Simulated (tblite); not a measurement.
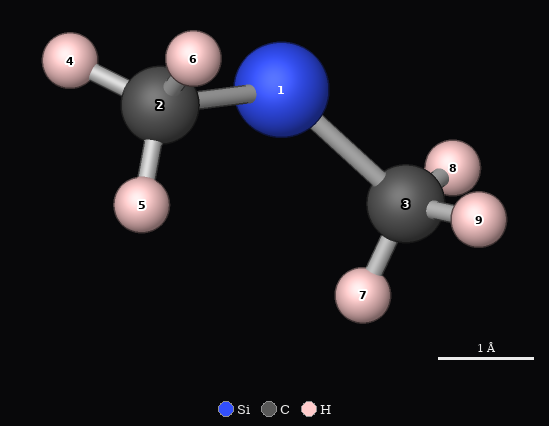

Fig. 1: The input geometry (ball-and-stick view, seen at a tilt; atoms are numbered from 1 in the order of the input). Bond lengths as drawn: C–H 1.09 Å and C–Si 1.89 Å.

Frequency calculation, with input and output: C$_{2}$H$_{6}$Si (charge +1)

C$_{2}$H$_{6}$Si, charge +1, multiplicity 2, computed with GFN2-xTB harmonic vibrations, gas phase (tblite 0.8.0).

Input
```
{"job": {"kind": "ir", "xc": "GFN2-xTB", "basis": "xTB"}, "charge": 1, "multiplicity": 2}
Si     0.171549     0.292990     0.470959
C     -0.395196    -0.964612     1.759875
C      1.896040     0.834136    -0.071952
H     -1.273587    -1.516671     1.416658
H      0.397059    -1.683798     1.980055
H     -0.669524    -0.465321     2.691351
H      2.499728    -0.034288    -0.343555
H      1.859577     1.503608    -0.935258
H      2.405285     1.361110     0.737365
```

The first line tells a small driver script what to run in tblite; the rest is the geometry in Å.

Run on 1 CPU thread, shared host.

Command:
```bash
OMP_NUM_THREADS=1 python <driver script> task.json out
```

Log
```
mode    cm-1     km/mol
  1     -37.9      0.20
  2      46.6      0.31
  3     157.0      2.32
  4     652.7      1.56
  5     753.8      3.13
  6     775.8      9.51
  7     782.2     22.57
  8     830.6    124.06
  9     857.9    110.54
 10    1304.9     49.01
 11    1321.5     14.65
 12    1365.1     14.19
 13    1369.5     22.75
 14    1378.7     10.60
 15    1382.3     34.72
 16    2971.6     17.86
 17    2978.3     19.44
 18    2981.0      5.83
 19    2982.3     18.19
 20    2987.5     21.06
 21    2990.8     24.40
ZPE 184.871  H(298)-E 202.445  G(298)-E 109.270 kJ/mol  S 312.51 J/(mol K)
```

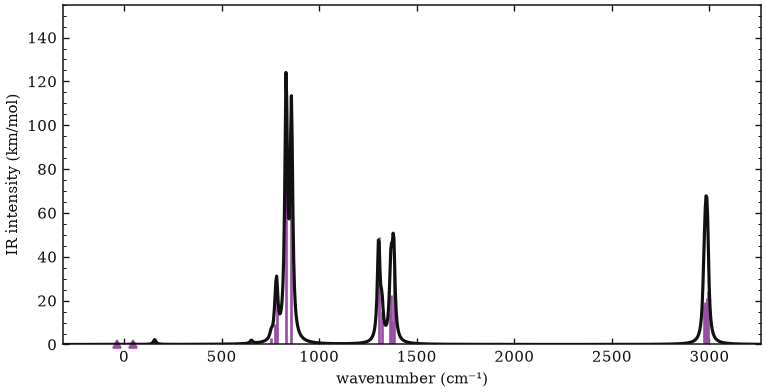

Fig. 2: Harmonic infrared spectrum, unscaled: sticks (degenerate modes added up, dark ones marked on the axis) with a Lorentzian envelope of 16 cm⁻¹ full width, scaled to the tallest stick; imaginary modes are drawn at negative wavenumbers. 21 modes from 38i to 2991 cm⁻¹, 1 imaginary beyond 8i (38i cm⁻¹): not a clean minimum; so soft a mode can be a shallow saddle, an incomplete relaxation or noise of the force constants. The strongest line is at 831 cm⁻¹ (124 km/mol).

Results in brief

```tsv
quantity	value
outcome	converged
total energy	−233.1467 eV
zero-point energy	44.1850 kcal/mol
peak memory	0.5 GiB
```

Run time: a run of the GFN2-xTB harmonic vibrations calculation behind this (9 atoms in its input) needed 0.13 s of wall time on one thread of Arm Neoverse V2. The machine was shared with other jobs.
